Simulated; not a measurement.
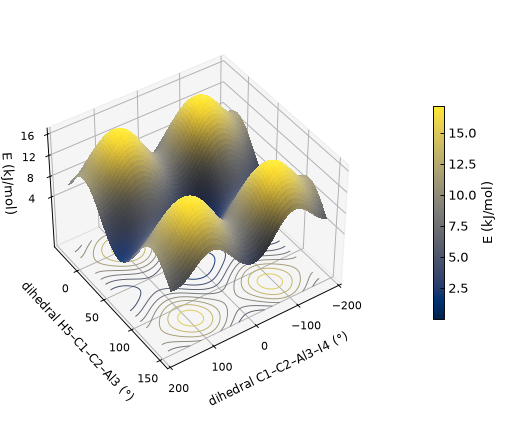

Energy landscape of C₂H₆AlI, SMILES C[CH2][AlH][I]. 
- First axis: dihedral C1–C2–Al3–I4. Second axis: dihedral H5–C1–C2–Al3.
- Nothing is relaxed (all other coordinates rigid).
- The grid has 10 × 11 points.
- Points are written as (first, second).
- Energies are in kJ/mol, from the lowest grid point.
- The calculation used RKS PBE0-D4/def2-TZVP.

In the figure: a relief with its contours projected below. Between grid points the surface is interpolated. 

What does the map say about the system?

Answer. The lowest grid point is at (0°, 60°). A higher local minimum lies near (−180°, 60°) (2.2 kJ/mol above the lowest at that grid point). The highest grid point, (108°, 114°), lies 16.6 kJ/mol above the lowest. On the interpolated surface the easiest way out of the lowest well to the well at (−180°, 60°) passes a barrier of about 5.1 kJ/mol. Round the minimum the valley is somewhat tilted: raising dihedral C1–C2–Al3–I4 shifts the best value of dihedral H5–C1–C2–Al3 upwards (coupling k₁₂/√(k₁₁k₂₂) about −0.2).

Each point was launched as `dft run input.yaml --threads 1 --pin off --max-ram 2560MiB --backend cpu --events-out ev --progress --plain --runs-dir out`. Time for the 110 points that were run: 24 min on 1 thread of Arm Neoverse V2, on a shared host.
